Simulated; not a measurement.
**Molecular dynamics, with input and output: SiNH$_{6}$OF (part 1 of 3)**

SiNH$_{6}$OF, computed with RKS PBE/def2-SVP.

It belongs to a series of runs on one base structure; here: dynamics from the highest image of the converged band. Figures and captions count atoms from 1; the log counts them from 0 in places.

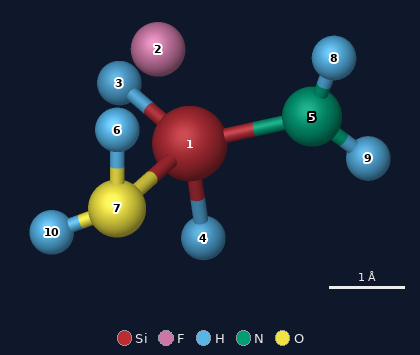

The structure as given in the input (ball-and-stick view, seen at a tilt; atoms are numbered from 1 in the order of the input). Bond lengths as drawn: H–N 1.02 Å, H–O 0.98 to 1.13 Å, H–Si 1.50 to 1.52 Å, N–Si 1.71 Å and O–Si 1.90 Å.

**The input**
```yaml
crystal:
  periodic: [false, false, false]
  atoms:
    - { symbol: Si, position_ang: [-0.515102, -0.081225, -0.074169] }
    - { symbol: F, position_ang: [1.149625, -1.087098, -0.473619] }
    - { symbol: H, position_ang: [-1.211294, -1.114154, -0.914859] }
    - { symbol: H, position_ang: [-1.549824, 1.027461, 0.048868] }
    - { symbol: "N", position_ang: [-0.091675, -0.238689, 1.578349] }
    - { symbol: H, position_ang: [1.232005, -0.014198, -1.119421] }
    - { symbol: O, position_ang: [0.632557, 0.945773, -1.18489] }
    - { symbol: H, position_ang: [0.631459, -0.879056, 1.905764] }
    - { symbol: H, position_ang: [-0.549495, 0.307045, 2.307002] }
    - { symbol: H, position_ang: [0.271643, 1.13404, -2.072926] }
basis:
  gaussian: { orbitals: def2-SVP }
hamiltonian:
  xc: pbe
md:
  timestep: 0.5
  n_steps: 200
  ensemble: nve
  temperature: 100.0
  initial_velocities: maxwell_boltzmann
  seed: 10759
```

Command:
```bash
dft run input.yaml --threads 2 --pin off --max-ram 3072MiB --backend cpu --events-out ev --progress --plain --runs-dir out
```

**The program's output**
```
Engine: dft, x86_64-unknown-linux-gnu
Functional definition: PBE
  parameter kappa = 0.804
  parameter beta = 0.06672455060314922
  exchange = pbe_x(kappa = kappa, mu = beta*pi^2/3)
  correlation = pbe_c(beta = beta)
1007 factors; their error is unknown
mean field evaluation 1: about -14201.5421 eV, gradient 7.7e1 eV
mean field evaluation 2: about -14167.6385 eV, gradient 1.4e2 eV
mean field evaluation 4: about -14212.1729 eV, gradient 1.2e1 eV
mean field evaluation 8: about -14212.4102 eV, gradient 2.8e-1 eV
mean field evaluation 16: about -14212.3506 eV, gradient 4.3e-5 eV
mean field -14212.35064359 eV, -522.2942526748 hartree, gradient 4.3e-5 eV, S^2 0.000000; 0 other end points of the search recorded, 0 dependent functions left out
the calculation of the forces begins
reference -14212.35067746 eV, -522.2942539194 hartree; 22, 22 occupied and 68, 68 virtual orbitals, 1007 factors
md step     0: t =     0.00 fs  T =   100.0 K  F+E_penalty+E_count = -14212.35064359 eV  E_kin = 0.103408 eV  conserved = -14212.24723559 eV  (26 SCF iters)
these checks for a lower state are left out or cut short: starts, cluster_reference, orbital_swaps, neighbouring_geometries, increment
1007 factors; their error is unknown
mean field -14212.34974259 eV, -522.2942195637 hartree, gradient 2.0e-5 eV, S^2 0.000000; 0 other end points of the search recorded, 0 dependent functions left out
the calculation of the forces begins
reference -14212.34977648 eV, -522.2942208091 hartree; 22, 22 occupied and 68, 68 virtual orbitals, 1007 factors
md step     1: t =     0.50 fs  T =    99.1 K  F+E_penalty+E_count = -14212.34974259 eV  E_kin = 0.102520 eV  conserved = -14212.24722284 eV  (29 SCF iters)
[... from here on the SCF iterations and repeated set-up lines of each step are left out, up to the last step ...]
md step     2: t =     1.00 fs  T =    96.7 K  F+E_penalty+E_count = -14212.34721320 eV  E_kin = 0.100016 eV  conserved = -14212.24719761 eV  (28 SCF iters)
md step     3: t =     1.50 fs  T =    93.1 K  F+E_penalty+E_count = -14212.34343581 eV  E_kin = 0.096270 eV  conserved = -14212.24716560 eV  (28 SCF iters)
md step     4: t =     2.00 fs  T =    88.7 K  F+E_penalty+E_count = -14212.33889976 eV  E_kin = 0.091766 eV  conserved = -14212.24713360 eV  (29 SCF iters)
md step     5: t =     2.50 fs  T =    84.1 K  F+E_penalty+E_count = -14212.33410368 eV  E_kin = 0.086998 eV  conserved = -14212.24710615 eV  (29 SCF iters)
md step     6: t =     3.00 fs  T =    79.7 K  F+E_penalty+E_count = -14212.32948089 eV  E_kin = 0.082395 eV  conserved = -14212.24708551 eV  (28 SCF iters)
md step     7: t =     3.50 fs  T =    75.7 K  F+E_penalty+E_count = -14212.32536196 eV  E_kin = 0.078290 eV  conserved = -14212.24707159 eV  (28 SCF iters)
md step     8: t =     4.00 fs  T =    72.4 K  F+E_penalty+E_count = -14212.32197415 eV  E_kin = 0.074911 eV  conserved = -14212.24706301 eV  (28 SCF iters)
md step     9: t =     4.50 fs  T =    70.0 K  F+E_penalty+E_count = -14212.31946008 eV  E_kin = 0.072401 eV  conserved = -14212.24705868 eV  (28 SCF iters)
md step    10: t =     5.00 fs  T =    68.5 K  F+E_penalty+E_count = -14212.31789401 eV  E_kin = 0.070836 eV  conserved = -14212.24705847 eV  (28 SCF iters)
md step    11: t =     5.50 fs  T =    67.9 K  F+E_penalty+E_count = -14212.31728253 eV  E_kin = 0.070219 eV  conserved = -14212.24706356 eV  (28 SCF iters)
md step    12: t =     6.00 fs  T =    68.2 K  F+E_penalty+E_count = -14212.31754790 eV  E_kin = 0.070473 eV  conserved = -14212.24707529 eV  (28 SCF iters)
md step    13: t =     6.50 fs  T =    69.1 K  F+E_penalty+E_count = -14212.31850750 eV  E_kin = 0.071413 eV  conserved = -14212.24709419 eV  (29 SCF iters)
md step    14: t =     7.00 fs  T =    70.3 K  F+E_penalty+E_count = -14212.31986648 eV  E_kin = 0.072748 eV  conserved = -14212.24711895 eV  (28 SCF iters)
md step    15: t =     7.50 fs  T =    71.7 K  F+E_penalty+E_count = -14212.32123961 eV  E_kin = 0.074093 eV  conserved = -14212.24714630 eV  (28 SCF iters)
md step    16: t =     8.00 fs  T =    72.6 K  F+E_penalty+E_count = -14212.32220637 eV  E_kin = 0.075036 eV  conserved = -14212.24717045 eV  (28 SCF iters)
md step    17: t =     8.50 fs  T =    72.7 K  F+E_penalty+E_count = -14212.32239567 eV  E_kin = 0.075210 eV  conserved = -14212.24718589 eV  (29 SCF iters)
md step    18: t =     9.00 fs  T =    71.9 K  F+E_penalty+E_count = -14212.32157514 eV  E_kin = 0.074387 eV  conserved = -14212.24718807 eV  (27 SCF iters)
md step    19: t =     9.50 fs  T =    70.2 K  F+E_penalty+E_count = -14212.31972112 eV  E_kin = 0.072546 eV  conserved = -14212.24717484 eV  (28 SCF iters)
md step    20: t =    10.00 fs  T =    67.6 K  F+E_penalty+E_count = -14212.31704502 eV  E_kin = 0.069896 eV  conserved = -14212.24714936 eV  (29 SCF iters)
md step    21: t =    10.50 fs  T =    64.6 K  F+E_penalty+E_count = -14212.31395472 eV  E_kin = 0.066838 eV  conserved = -14212.24711696 eV  (29 SCF iters)
md step    22: t =    11.00 fs  T =    61.8 K  F+E_penalty+E_count = -14212.31096514 eV  E_kin = 0.063880 eV  conserved = -14212.24708546 eV  (28 SCF iters)
md step    23: t =    11.50 fs  T =    59.5 K  F+E_penalty+E_count = -14212.30857552 eV  E_kin = 0.061513 eV  conserved = -14212.24706243 eV  (28 SCF iters)
md step    24: t =    12.00 fs  T =    58.1 K  F+E_penalty+E_count = -14212.30715216 eV  E_kin = 0.060099 eV  conserved = -14212.24705279 eV  (28 SCF iters)
md step    25: t =    12.50 fs  T =    57.8 K  F+E_penalty+E_count = -14212.30685184 eV  E_kin = 0.059794 eV  conserved = -14212.24705757 eV  (28 SCF iters)
md step    26: t =    13.00 fs  T =    58.5 K  F+E_penalty+E_count = -14212.30760534 eV  E_kin = 0.060531 eV  conserved = -14212.24707398 eV  (28 SCF iters)
md step    27: t =    13.50 fs  T =    60.0 K  F+E_penalty+E_count = -14212.30915973 eV  E_kin = 0.062063 eV  conserved = -14212.24709674 eV  (29 SCF iters)
md step    28: t =    14.00 fs  T =    61.9 K  F+E_penalty+E_count = -14212.31115925 eV  E_kin = 0.064039 eV  conserved = -14212.24712025 eV  (29 SCF iters)
md step    29: t =    14.50 fs  T =    63.9 K  F+E_penalty+E_count = -14212.31323490 eV  E_kin = 0.066095 eV  conserved = -14212.24713959 eV  (29 SCF iters)
md step    30: t =    15.00 fs  T =    65.7 K  F+E_penalty+E_count = -14212.31507961 eV  E_kin = 0.067928 eV  conserved = -14212.24715192 eV  (29 SCF iters)
md step    31: t =    15.50 fs  T =    67.1 K  F+E_penalty+E_count = -14212.31649374 eV  E_kin = 0.069337 eV  conserved = -14212.24715686 eV  (29 SCF iters)
md step    32: t =    16.00 fs  T =    67.9 K  F+E_penalty+E_count = -14212.31739795 eV  E_kin = 0.070244 eV  conserved = -14212.24715411 eV  (29 SCF iters)
md step    33: t =    16.50 fs  T =    68.4 K  F+E_penalty+E_count = -14212.31782827 eV  E_kin = 0.070683 eV  conserved = -14212.24714524 eV  (28 SCF iters)
md step    34: t =    17.00 fs  T =    68.5 K  F+E_penalty+E_count = -14212.31791637 eV  E_kin = 0.070785 eV  conserved = -14212.24713171 eV  (28 SCF iters)
md step    35: t =    17.50 fs  T =    68.4 K  F+E_penalty+E_count = -14212.31786899 eV  E_kin = 0.070754 eV  conserved = -14212.24711461 eV  (28 SCF iters)
md step    36: t =    18.00 fs  T =    68.5 K  F+E_penalty+E_count = -14212.31794855 eV  E_kin = 0.070853 eV  conserved = -14212.24709584 eV  (29 SCF iters)
md step    37: t =    18.50 fs  T =    69.0 K  F+E_penalty+E_count = -14212.31844823 eV  E_kin = 0.071371 eV  conserved = -14212.24707728 eV  (26 SCF iters)
md step    38: t =    19.00 fs  T =    70.2 K  F+E_penalty+E_count = -14212.31965957 eV  E_kin = 0.072598 eV  conserved = -14212.24706181 eV  (29 SCF iters)
md step    39: t =    19.50 fs  T =    72.3 K  F+E_penalty+E_count = -14212.32182632 eV  E_kin = 0.074773 eV  conserved = -14212.24705298 eV  (29 SCF iters)
md step    40: t =    20.00 fs  T =    75.5 K  F+E_penalty+E_count = -14212.32508979 eV  E_kin = 0.078036 eV  conserved = -14212.24705384 eV  (29 SCF iters)
md step    41: t =    20.50 fs  T =    79.7 K  F+E_penalty+E_count = -14212.32944005 eV  E_kin = 0.082374 eV  conserved = -14212.24706616 eV  (28 SCF iters)
md step    42: t =    21.00 fs  T =    84.7 K  F+E_penalty+E_count = -14212.33469081 eV  E_kin = 0.087602 eV  conserved = -14212.24708896 eV  (29 SCF iters)
md step    43: t =    21.50 fs  T =    90.3 K  F+E_penalty+E_count = -14212.34049582 eV  E_kin = 0.093377 eV  conserved = -14212.24711833 eV  (29 SCF iters)
md step    44: t =    22.00 fs  T =    96.0 K  F+E_penalty+E_count = -14212.34641114 eV  E_kin = 0.099263 eV  conserved = -14212.24714799 eV  (29 SCF iters)
md step    45: t =    22.50 fs  T =   101.4 K  F+E_penalty+E_count = -14212.35199166 eV  E_kin = 0.104820 eV  conserved = -14212.24717143 eV  (28 SCF iters)
md step    46: t =    23.00 fs  T =   106.1 K  F+E_penalty+E_count = -14212.35689285 eV  E_kin = 0.109709 eV  conserved = -14212.24718387 eV  (28 SCF iters)
md step    47: t =    23.50 fs  T =   110.0 K  F+E_penalty+E_count = -14212.36094339 eV  E_kin = 0.113760 eV  conserved = -14212.24718383 eV  (28 SCF iters)
md step    48: t =    24.00 fs  T =   113.1 K  F+E_penalty+E_count = -14212.36416228 eV  E_kin = 0.116988 eV  conserved = -14212.24717468 eV  (29 SCF iters)
md step    49: t =    24.50 fs  T =   115.6 K  F+E_penalty+E_count = -14212.36670963 eV  E_kin = 0.119548 eV  conserved = -14212.24716184 eV  (28 SCF iters)
md step    50: t =    25.00 fs  T =   117.6 K  F+E_penalty+E_count = -14212.36879691 eV  E_kin = 0.121645 eV  conserved = -14212.24715162 eV  (28 SCF iters)
md step    51: t =    25.50 fs  T =   119.4 K  F+E_penalty+E_count = -14212.37059291 eV  E_kin = 0.123446 eV  conserved = -14212.24714734 eV  (28 SCF iters)
md step    52: t =    26.00 fs  T =   120.9 K  F+E_penalty+E_count = -14212.37217386 eV  E_kin = 0.125026 eV  conserved = -14212.24714792 eV  (29 SCF iters)
md step    53: t =    26.50 fs  T =   122.2 K  F+E_penalty+E_count = -14212.37353990 eV  E_kin = 0.126392 eV  conserved = -14212.24714788 eV  (29 SCF iters)
md step    54: t =    27.00 fs  T =   123.3 K  F+E_penalty+E_count = -14212.37469163 eV  E_kin = 0.127549 eV  conserved = -14212.24714275 eV  (29 SCF iters)
md step    55: t =    27.50 fs  T =   124.4 K  F+E_penalty+E_count = -14212.37571603 eV  E_kin = 0.128588 eV  conserved = -14212.24712814 eV  (29 SCF iters)
md step    56: t =    28.00 fs  T =   125.5 K  F+E_penalty+E_count = -14212.37684660 eV  E_kin = 0.129742 eV  conserved = -14212.24710466 eV  (27 SCF iters)
md step    57: t =    28.50 fs  T =   127.0 K  F+E_penalty+E_count = -14212.37845488 eV  E_kin = 0.131378 eV  conserved = -14212.24707709 eV  (29 SCF iters)
md step    58: t =    29.00 fs  T =   129.5 K  F+E_penalty+E_count = -14212.38097514 eV  E_kin = 0.133922 eV  conserved = -14212.24705315 eV  (29 SCF iters)
md step    59: t =    29.50 fs  T =   133.2 K  F+E_penalty+E_count = -14212.38478529 eV  E_kin = 0.137744 eV  conserved = -14212.24704127 eV  (29 SCF iters)
md step    60: t =    30.00 fs  T =   138.3 K  F+E_penalty+E_count = -14212.39008080 eV  E_kin = 0.143035 eV  conserved = -14212.24704601 eV  (29 SCF iters)
md step    61: t =    30.50 fs  T =   144.8 K  F+E_penalty+E_count = -14212.39678933 eV  E_kin = 0.149720 eV  conserved = -14212.24706964 eV  (29 SCF iters)
md step    62: t =    31.00 fs  T =   152.2 K  F+E_penalty+E_count = -14212.40454424 eV  E_kin = 0.157435 eV  conserved = -14212.24710902 eV  (29 SCF iters)
md step    63: t =    31.50 fs  T =   160.1 K  F+E_penalty+E_count = -14212.41273774 eV  E_kin = 0.165582 eV  conserved = -14212.24715538 eV  (29 SCF iters)
md step    64: t =    32.00 fs  T =   167.7 K  F+E_penalty+E_count = -14212.42064915 eV  E_kin = 0.173451 eV  conserved = -14212.24719835 eV  (28 SCF iters)
md step    65: t =    32.50 fs  T =   174.4 K  F+E_penalty+E_count = -14212.42761602 eV  E_kin = 0.180390 eV  conserved = -14212.24722649 eV  (27 SCF iters)
md step    66: t =    33.00 fs  T =   179.9 K  F+E_penalty+E_count = -14212.43321338 eV  E_kin = 0.185982 eV  conserved = -14212.24723138 eV  (27 SCF iters)
md step    67: t =    33.50 fs  T =   183.9 K  F+E_penalty+E_count = -14212.43738339 eV  E_kin = 0.190173 eV  conserved = -14212.24721079 eV  (27 SCF iters)
md step    68: t =    34.00 fs  T =   186.9 K  F+E_penalty+E_count = -14212.44046347 eV  E_kin = 0.193292 eV  conserved = -14212.24717145 eV  (28 SCF iters)
md step    69: t =    34.50 fs  T =   189.5 K  F+E_penalty+E_count = -14212.44308010 eV  E_kin = 0.195953 eV  conserved = -14212.24712714 eV  (29 SCF iters)
md step    70: t =    35.00 fs  T =   192.3 K  F+E_penalty+E_count = -14212.44593101 eV  E_kin = 0.198837 eV  conserved = -14212.24709437 eV  (27 SCF iters)
md step    71: t =    35.50 fs  T =   195.8 K  F+E_penalty+E_count = -14212.44953133 eV  E_kin = 0.202447 eV  conserved = -14212.24708456 eV  (27 SCF iters)
md step    72: t =    36.00 fs  T =   200.1 K  F+E_penalty+E_count = -14212.45403682 eV  E_kin = 0.206938 eV  conserved = -14212.24709886 eV  (28 SCF iters)
md step    73: t =    36.50 fs  T =   205.1 K  F+E_penalty+E_count = -14212.45922623 eV  E_kin = 0.212098 eV  conserved = -14212.24712791 eV  (29 SCF iters)
md step    74: t =    37.00 fs  T =   210.3 K  F+E_penalty+E_count = -14212.46464624 eV  E_kin = 0.217489 eV  conserved = -14212.24715696 eV  (29 SCF iters)
md step    75: t =    37.50 fs  T =   215.3 K  F+E_penalty+E_count = -14212.46983883 eV  E_kin = 0.222666 eV  conserved = -14212.24717280 eV  (29 SCF iters)
md step    76: t =    38.00 fs  T =   219.9 K  F+E_penalty+E_count = -14212.47454082 eV  E_kin = 0.227369 eV  conserved = -14212.24717146 eV  (27 SCF iters)
md step    77: t =    38.50 fs  T =   224.0 K  F+E_penalty+E_count = -14212.47876329 eV  E_kin = 0.231608 eV  conserved = -14212.24715566 eV  (28 SCF iters)
md step    78: t =    39.00 fs  T =   227.8 K  F+E_penalty+E_count = -14212.48274403 eV  E_kin = 0.235609 eV  conserved = -14212.24713524 eV  (28 SCF iters)
md step    79: t =    39.50 fs  T =   231.8 K  F+E_penalty+E_count = -14212.48679998 eV  E_kin = 0.239679 eV  conserved = -14212.24712128 eV  (29 SCF iters)
md step    80: t =    40.00 fs  T =   236.0 K  F+E_penalty+E_count = -14212.49115357 eV  E_kin = 0.244031 eV  conserved = -14212.24712228 eV  (28 SCF iters)
md step    81: t =    40.50 fs  T =   240.5 K  F+E_penalty+E_count = -14212.49579861 eV  E_kin = 0.248657 eV  conserved = -14212.24714136 eV  (28 SCF iters)
md step    82: t =    41.00 fs  T =   244.9 K  F+E_penalty+E_count = -14212.50045367 eV  E_kin = 0.253280 eV  conserved = -14212.24717406 eV  (28 SCF iters)
md step    83: t =    41.50 fs  T =   248.9 K  F+E_penalty+E_count = -14212.50462774 eV  E_kin = 0.257417 eV  conserved = -14212.24721031 eV  (29 SCF iters)
md step    84: t =    42.00 fs  T =   252.0 K  F+E_penalty+E_count = -14212.50778173 eV  E_kin = 0.260546 eV  conserved = -14212.24723619 eV  (28 SCF iters)
md step    85: t =    42.50 fs  T =   253.7 K  F+E_penalty+E_count = -14212.50954486 eV  E_kin = 0.262306 eV  conserved = -14212.24723912 eV  (28 SCF iters)
md step    86: t =    43.00 fs  T =   254.0 K  F+E_penalty+E_count = -14212.50990817 eV  E_kin = 0.262695 eV  conserved = -14212.24721308 eV  (28 SCF iters)
md step    87: t =    43.50 fs  T =   253.5 K  F+E_penalty+E_count = -14212.50930931 eV  E_kin = 0.262146 eV  conserved = -14212.24716371 eV  (28 SCF iters)
md step    88: t =    44.00 fs  T =   252.8 K  F+E_penalty+E_count = -14212.50853961 eV  E_kin = 0.261432 eV  conserved = -14212.24710776 eV  (27 SCF iters)
md step    89: t =    44.50 fs  T =   252.8 K  F+E_penalty+E_count = -14212.50847901 eV  E_kin = 0.261411 eV  conserved = -14212.24706759 eV  (27 SCF iters)
md step    90: t =    45.00 fs  T =   254.0 K  F+E_penalty+E_count = -14212.50975303 eV  E_kin = 0.262693 eV  conserved = -14212.24706007 eV  (27 SCF iters)
```

The PBE/def2-SVP dynamics run behind this (10 atoms in its input) took 4.2 min (wall time) on 2 threads of Intel Xeon Platinum 8259CL (Skylake/Cascade Lake), with a peak memory of 0.15 GiB. The host was shared with other jobs. The program was a development build.
